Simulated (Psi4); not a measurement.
CHClFNSi: single-point calculation

- system: CHClFNSi
- method: wB97M-V/def2-SVP, RKS (Psi4 1.11)

The geometry comes from this level: PBE0-D4/def2-TZVP.

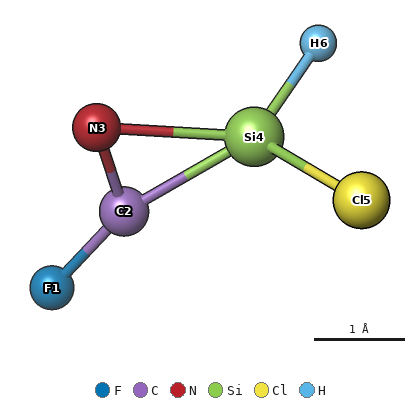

**Figure 1.** The input geometry (ball-and-stick view, seen at a tilt; atoms are numbered from 1 in the order of the input).

## The input (calc.inp)
```
memory 1.6 GB

molecule system {
  F      0.158300    -2.281300    -0.638700
  C      0.216600    -1.043700    -0.212100
  N      1.240300    -0.391700     0.161000
  Si    -0.233900     0.593200     0.234800
  Cl    -0.525700     2.070200    -1.116500
  H     -0.813600     0.989400     1.525400
  symmetry c1
}

set reference rks
set puream true
set scf_type pk
set dft_radial_points 99
set dft_spherical_points 590
set d_convergence 1e-08
set e_convergence 1e-08

e = energy('wb97m-v/def2-SVP')
```

Run on 1 thread of Intel Xeon (Sapphire Rapids), 16 GiB of memory available, shared host.

Run as:
```bash
psi4 -n 1 calc.inp calc.out
```

## Log
```
Psi4 1.11 release

   => Loading Basis Set <=

    Name: DEF2-SVP
    Role: ORBITAL
    Keyword: BASIS

         ---------------------------------------------------------
                                   SCF
                              RKS Reference
                        1 Threads,   1525 MiB Core
         ---------------------------------------------------------

  ==> Geometry <==

    Molecular point group: c1
    Full point group: C1

    Geometry (in Angstrom), charge = 0, multiplicity = 1:

       Center              X                  Y                   Z               Mass
    ------------   -----------------  -----------------  -----------------  -----------------
         F            0.183743838628    -2.544115759804    -0.240725073207    18.998403162730
         C            0.242043838628    -1.306515759804     0.185874926793    12.000000000000
         N            1.265743838628    -0.654515759804     0.558974926793    14.003074004430
         SI          -0.208456161372     0.330384240196     0.632774926793    27.976926534650
         CL          -0.500256161372     1.807384240196    -0.718525073207    34.968852682000
         H           -0.788156161372     0.726584240196     1.923374926793     1.007825032230

  Running in c1 symmetry.

  Rotational constants: A =      0.31372  B =      0.05562  C =      0.05200 [cm^-1]
  Rotational constants: A =   9405.06783  B =   1667.39878  C =   1558.86082 [MHz]
  Nuclear repulsion =  257.916144657430209

  Charge       = 0
  Multiplicity = 1
  Electrons    = 54
  Nalpha       = 27
  Nbeta        = 27

  ==> Algorithm <==

  SCF Algorithm Type is PK.
  DIIS enabled.
  MOM disabled.
  Fractional occupation disabled.
  Guess Type is SAD.
  Energy threshold   = 1.00e-08
  Density threshold  = 1.00e-08
  Integral threshold = 1.00e-12

  ==> Primary Basis <==

  Basis Set: DEF2-SVP
    Blend: DEF2-SVP
    Number of shells: 37
    Number of basis functions: 83
    Number of Cartesian functions: 88
    Spherical Harmonics?: true
    Max angular momentum: 2

  ==> DFT Potential <==

   => LibXC <=

    Version 7.1.2

   => Composite Functional: WB97M-V <=

    wB97M-V Hyb-GGA Exchange-Correlation Functional

    Deriv               =              1
    GGA                 =           TRUE
    Meta                =           TRUE

    Exchange Hybrid     =           TRUE
    MP2 Hybrid          =          FALSE

   => Exchange-Correlation Functionals <=

    1.0000   wB97M-V exchange-correlation functional

   => Exact (HF) Exchange <=

    0.8500            HF,LR [omega = 0.3000]
    0.1500               HF

   => LibXC Density Thresholds  <==

    XC_HYB_MGGA_XC_WB97M_V:  1.00E-13

   => VV10 Non-Local Parameters <=

    VV10 B              =     6.0000E+00
    VV10 C              =     1.0000E-02

   => Molecular Quadrature <=

    Radial Scheme          =       TREUTLER
    Pruning Scheme         =           NONE
    Nuclear Scheme         =       TREUTLER

    Blocking Scheme        =         OCTREE
    BS radius alpha        =              1
    Pruning alpha          =              1
    Radial Points          =             99
    Spherical Points       =            590
    Total Points           =         332183
    Total Blocks           =           2439
    Max Points             =            256
    Max Functions          =             80
    Weights Tolerance      =       1.00E-15

  ==> Integral Setup <==

  Using in-core PK algorithm.
   Calculation information:
      Number of atoms:                   6
      Number of AO shells:              37
      Number of primitives:             77
      Number of atomic orbitals:        88
      Number of basis functions:        83

      Integral cutoff                 1.00e-12
      Number of threads:                 1

  Performing in-core PK
  Using 18233523 doubles for integral storage.
  We computed 207393 shell quartets total.
  Whereas there are 247456 unique shell quartets.

  Computing range-separated integrals for PK
  We computed 207393 wK shell quartets total.
  Whereas there are 247456 wK unique shell quartets.

  ==> DiskJK: Disk-Based J/K Matrices <==

    J tasked:                  Yes
    K tasked:                  Yes
    wK tasked:                 Yes
    Omega:               3.000E-01
    Memory [MiB]:              362
    Schwarz Cutoff:          1E-12

  Cached 50.0% of DFT collocation blocks in 0.740 [GiB].

  Minimum eigenvalue in the overlap matrix is 5.1332680551E-03.
  Reciprocal condition number of the overlap matrix is 1.1052611891E-03.
    Using symmetric orthogonalization.

  ==> Pre-Iterations <==

  SCF Guess: Superposition of Atomic Densities via on-the-fly atomic UHF (no occupation information).

   -------------------------
    Irrep   Nso     Nmo
   -------------------------
     A         83      83
   -------------------------
    Total      83      83
   -------------------------

  ==> Iterations <==

                        Total Energy        Delta E     RMS |[F,P]|

   @RKS iter SAD:  -942.24975560060705   -9.42250e+02   0.00000e+00
   @RKS iter   1:  -942.37152240516161   -1.21767e-01   6.62420e-03 DIIS/ADIIS
   @RKS iter   2:  -942.32393278896097    4.75896e-02   7.76319e-03 DIIS/ADIIS
   @RKS iter   3:  -942.51095804865406   -1.87025e-01   7.16087e-04 DIIS/ADIIS
   @RKS iter   4:  -942.51239370063865   -1.43565e-03   3.29557e-04 DIIS/ADIIS
   @RKS iter   5:  -942.51268903126925   -2.95331e-04   7.89059e-05 DIIS
   @RKS iter   6:  -942.51271119192882   -2.21607e-05   2.99991e-05 DIIS
   @RKS iter   7:  -942.51271460850285   -3.41657e-06   8.96899e-06 DIIS
   @RKS iter   8:  -942.51271514161090   -5.33108e-07   2.21380e-06 DIIS
   @RKS iter   9:  -942.51271518709621   -4.54853e-08   5.50281e-07 DIIS
   @RKS iter  10:  -942.51271519024840   -3.15219e-09   1.67767e-07 DIIS
   @RKS iter  11:  -942.51271519053819   -2.89788e-10   5.26797e-08 DIIS
   @RKS iter  12:  -942.51271519056388   -2.56932e-11   1.53112e-08 DIIS
   @RKS iter  13:  -942.51271519056627   -2.38742e-12   3.90229e-09 DIIS
  Energy and wave function converged.

  ==> Post-Iterations <==

   Electrons on quadrature grid:
      Ntotal   =   54.0000001729 ; deviation = 1.729e-07

    Orbital Energies [Eh]
    ---------------------

    Doubly Occupied:

       1A   -101.864617     2A    -66.479976     3A    -24.952628
       4A    -14.531764     5A    -10.489190     6A     -9.667113
       7A     -7.376633     8A     -7.370954     9A     -7.370575
      10A     -5.524416    11A     -3.843415    12A     -3.842151
      13A     -3.840540    14A     -1.376877    15A     -1.079517
      16A     -0.975128    17A     -0.733654    18A     -0.679976
      19A     -0.617898    20A     -0.599620    21A     -0.562609
      22A     -0.525663    23A     -0.494435    24A     -0.465236
      25A     -0.440874    26A     -0.439391    27A     -0.360690

    Virtual:

      28A      0.052388    29A      0.072732    30A      0.088048
      31A      0.147459    32A      0.178044    33A      0.200999
      34A      0.287217    35A      0.370780    36A      0.384049
      37A      0.454350    38A      0.478621    39A      0.491444
      40A      0.524795    41A      0.538427    42A      0.590040
      43A      0.625690    44A      0.647919    45A      0.655114
      46A      0.712691    47A      0.765660    48A      0.818199
      49A      0.835452    50A      0.859692    51A      0.874045
      52A      0.879403    53A      0.916984    54A      0.953280
      55A      0.993360    56A      1.036136    57A      1.052540
      58A      1.069309    59A      1.115264    60A      1.142126
      61A      1.294881    62A      1.373823    63A      1.415133
      64A      1.443441    65A      1.600799    66A      1.648004
      67A      1.692809    68A      1.776659    69A      1.840922
      70A      1.931299    71A      2.135066    72A      2.207404
      73A      2.252354    74A      2.367037    75A      2.568007
      76A      2.734379    77A      2.875216    78A      3.110915
      79A      3.166775    80A      3.171205    81A      3.455948
      82A      3.585135    83A      3.973887

    Final Occupation by Irrep:
              A
    DOCC [    27 ]
    NA   [    27 ]
    NB   [    27 ]

  @RKS Final Energy:  -942.51271519056627

   => Energetics <=

    Nuclear Repulsion Energy =            257.9161446574302090
    One-Electron Energy =               -1813.6554637319400172
    Two-Electron Energy =                 667.6341154866387342
    DFT Exchange-Correlation Energy =     -54.6283310230683128
    Empirical Dispersion Energy =           0.0000000000000000
    VV10 Nonlocal Energy =                  0.2208194203730419
    Total Energy =                       -942.5127151905662686

Computation Completed

Properties will be evaluated at   0.000000,   0.000000,   0.000000 [a0]

Properties computed using the SCF density matrix

 Multipole Moments:

 ------------------------------------------------------------------------------------
     Multipole            Electronic (a.u.)      Nuclear  (a.u.)        Total (a.u.)
 ------------------------------------------------------------------------------------

 L = 1.  Multiply by 2.5417464519 to convert [e a0] to [Debye]
 Dipole X            :         -0.2645686           -0.4624778           -0.7270464
 Dipole Y            :         -1.0021536            1.4357175            0.4335639
 Dipole Z            :         -2.3864247            2.7001277            0.3137030
 Magnitude           :                                                    0.9027645

 ------------------------------------------------------------------------------------

	total time  =        130 seconds =       2.17 minutes

    Psi4 run time: 0:02:09.87
```

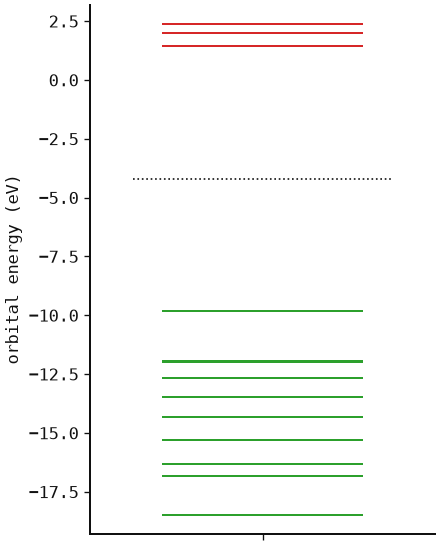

**Figure 2.** Orbital energies near the frontier; the dotted line parts filled from empty levels, and levels within 0.02 eV of each other stand side by side. Highest filled −9.81 eV, lowest empty 1.43 eV, 11.24 eV apart.

## Key numbers

- outcome: converged
- total energy: −942.512715 hartree
- basis functions: 83
- HOMO: −9.81 eV
- LUMO: 1.43 eV
- dipole moment: 2.29 D
- wall time: 2.2 min
- peak memory: 1.1 GiB
